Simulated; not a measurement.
# Cl₃HSi···H₂O: what the fields show

Input file:

```
crystal:
  periodic: [false, false, false]
  atoms:
    - {symbol: Si, position_ang: [-0.791108, 0.859121, 0.109036]}
    - {symbol: O, position_ang: [1.652870, -1.027181, -0.039541]}
    - {symbol: Cl, position_ang: [-0.896903, 0.171641, -1.806634]}
    - {symbol: Cl, position_ang: [-2.163813, 2.354186, 0.299895]}
    - {symbol: Cl, position_ang: [-1.317305, -0.624200, 1.403834]}
    - {symbol: H, position_ang: [1.398835, -1.745759, 0.544865]}
    - {symbol: H, position_ang: [0.533848, 1.398300, 0.416127]}
    - {symbol: H, position_ang: [1.583577, -1.386107, -0.927682]}
basis:
  gaussian: {orbitals: def2-TZVPP}
hamiltonian: {xc: pbe0, dispersion: d4}
output: {orbitals: {seedname: orbitals}}
```

Command:

```sh
dft run in.yaml --threads 8 --pin off --events-out ev --progress --plain --max-ram 19148MiB
```

The product side of a reaction path; geometry: PBE0-D4/def2-TZVP.

Theory: RKS PBE0-D4/def2-TZVPP.

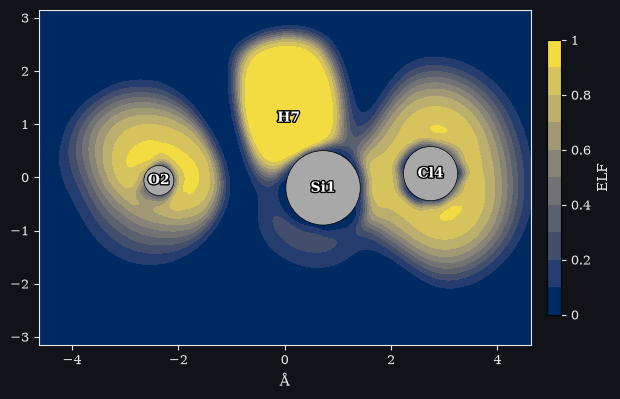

Figure 1. ELF on the plane of atoms Cl4, Si1 and H7. Grey discs cover the atomic cores.

What do the fields say about this system?

Answer. The section cuts through Si, O, Cl and H sites.
Si1···O2 (3.09 Å): the ELF dips to about 0.05 between them.
Si–Cl (2.04 Å): the ELF peaks at about 0.85 between the atoms, as expected for a polar covalent bond.
Si–H (1.46 Å): the ELF climbs to about 1 towards the hydrogen, as it does in any bond to H.
The ELF also peaks beside Cl4 and O2, away from the bonds: lone-pair regions.

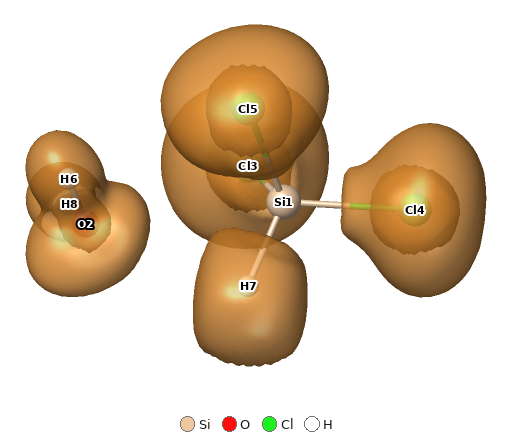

Figure 2. Isosurface of the electron localisation function at 0.75 (orange), seen from one side. Only the valence region is drawn (cores and ρ < 0.01 e/Å³ removed).

Identify the bonds, lone pairs and shells in this picture.

Answer. The ELF exceeds this value in one region around a hydrogen nucleus, three regions on Cl in which the atom's valence shell and bonds are merged and one joined region spread over several atoms (H, O), in which their bonds and any lone pairs are merged.

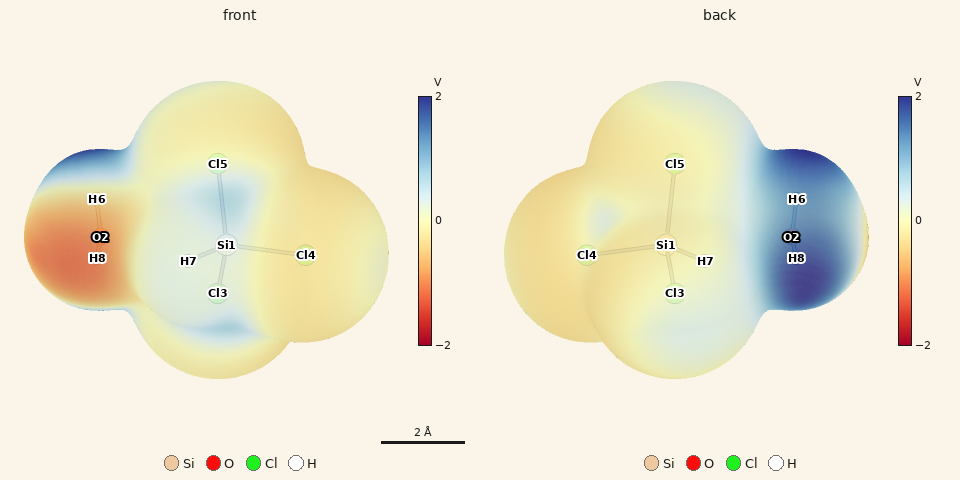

Figure 3. The molecular electrostatic potential painted on the density surface at 0.001 e/bohr³, seen from the front and from behind; the colour scale runs from red (negative) to blue (positive).

Which sites attract a positive test charge, and which a negative one?

Answer. A positive charge is drawn to the negative regions and a negative charge to the positive ones. The most negative region (about −1.1 V) lies over O2, the most positive (about +2.0 V) over H6 and H8. O2 is a likely acceptor of a hydrogen bond.

The PBE0-D4/def2-TZVPP run behind this (8 atoms in its input) took 2.1 s on 8 threads of Arm Neoverse V1. The host was shared, and the program was a development build.
